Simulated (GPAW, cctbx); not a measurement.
# Spherical atoms fitted to a bonded crystal: GaN

GaN, cubic, space group Fm3̄m (No. 225), with a = 4.284 Å. X-ray intensities were simulated from a density by PBE in GPAW (a 550 eV cutoff and 8 × 8 × 8 k-points), with known thermal motion and noise (60,000 counts for the strongest reflection, and 0.5 % on top), and then refined in cctbx with spherical atoms, as is usual. The goodness of fit tells how far the misfit exceeds the noise, for three ranges of the data; d is the spacing of the reflecting planes.

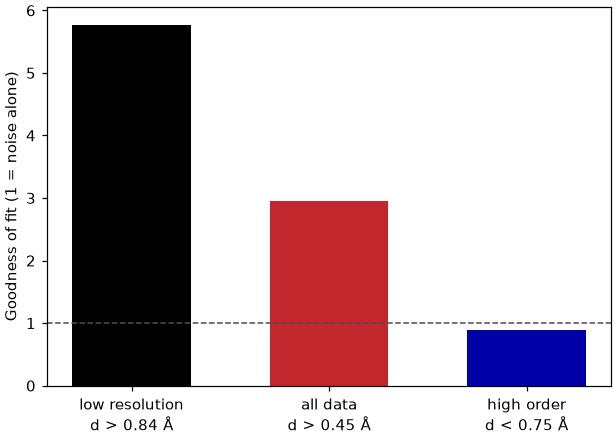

With the low-resolution data alone the goodness of fit is 5.8, with the high-order data 0.9. The shared and shifted outer electrons show at low angles; at high angles the cores do nearly all of the scattering, and they stay spherical. In all three fits the displacement parameters stay within 5 % or three standard uncertainties of the true ones.

| data | unique reflections | goodness of fit | R1 (%) |
| --- | --- | --- | --- |
| low resolution | 9 | 5.77 | 0.50 |
| all data | 39 | 2.94 | 0.30 |
| high order | 27 | 0.90 | 0.14 |

GaN normally takes another structure (P6₃mc).

What the underlying runs cost (GaN), on shared hosts:

| program | run | level | atoms | k-mesh | cutoff | hardware | runs | wall time |
| --- | --- | --- | --- | --- | --- | --- | --- | --- |
| GPAW | SCF and density | PBE | 2 | 8×8×8 | 550 eV | 4 MPI ranks of Arm Neoverse V1 | 1 | 4.9 s |
| cctbx | simulated reflections | – | – | – | – | 1 thread of Arm Neoverse V1 | 1 | 0.28 s |
| cctbx | refinement | – | – | – | – | 1 thread of Arm Neoverse V1 | 3 | 0.35 to 0.37 s each |

Each time is that of one step. Some steps read the files of earlier runs, which need not all be listed here.
